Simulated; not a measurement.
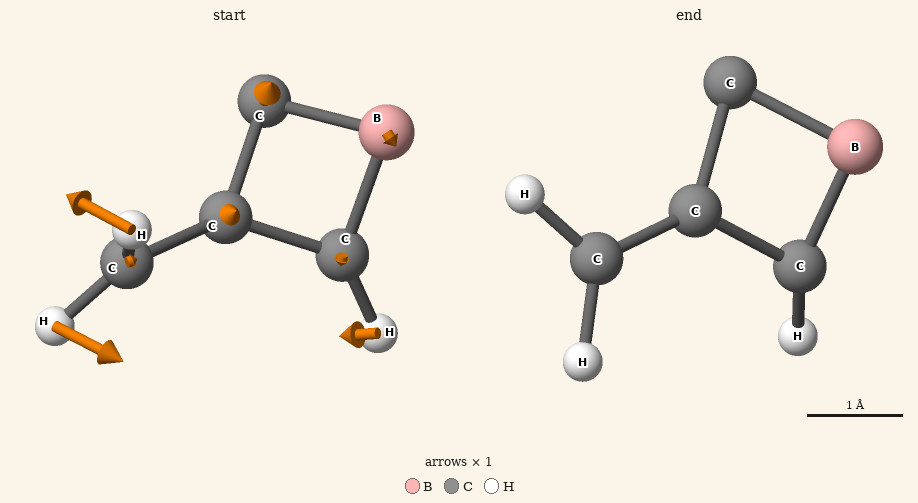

The structure of C₄H₃B before (left) and after (right) a relaxation, at one scale. The orange arrows give the displacements, at their true length.

A ball-and-stick model, seen from a free direction.

It is one of the separated reactants of a reaction.

Method: RKS PBE-D4/def2-SVP.

Input
```yaml
crystal:
  periodic: [false, false, false]
  atoms:
    - {symbol: B, position_ang: [-0.185750, 0.049707, 1.900354]}
    - {symbol: C, position_ang: [-0.093635, 0.252689, -0.005441]}
    - {symbol: C, position_ang: [0.888938, 0.113616, 0.960511]}
    - {symbol: C, position_ang: [-0.534921, -0.411163, -1.299554]}
    - {symbol: C, position_ang: [-0.631993, 1.121246, 1.035582]}
    - {symbol: H, position_ang: [-0.106783, -0.099902, -2.217931]}
    - {symbol: H, position_ang: [-1.263227, -1.180542, -1.264557]}
    - {symbol: H, position_ang: [1.964839, 0.211593, 1.001700]}
basis:
  gaussian: {orbitals: def2-SVP}
hamiltonian: {xc: pbe, dispersion: d4}
relax: {f_tol: 0.03, max_steps: 250}
```

Run as
```bash
dft run in.yaml --threads 2 --pin off --events-out ev --progress --plain --max-ram 4352MiB
```

Question: What changed between the two?

Answer: After 12 geometry steps the energy has fallen by 40.7 kcal/mol. Largest force component: 4.1 eV/Å at the start, 0.017 eV/Å at the end. The atom that moves furthest after the best rigid fit is H7 (1.00 Å). Largest moves by element: H 1.00 Å, C 0.43 Å, B 0.18 Å. Near-neighbour distances that change, for instance: C2–C4 1.520 → 1.365 Å, C2–C3 1.385 → 1.478 Å, B1–C5 1.447 → 1.491 Å, C2–C5 1.459 → 1.499 Å. Bond angles that change, for instance: C3–B1–C5 78.8° → 90.0°, C3–C2–C5 79.9° → 88.9°, B1–C3–C2 86.0° → 77.8°. Cost: 19 s on 2 threads of Arm Neoverse V1, with other jobs on the host.
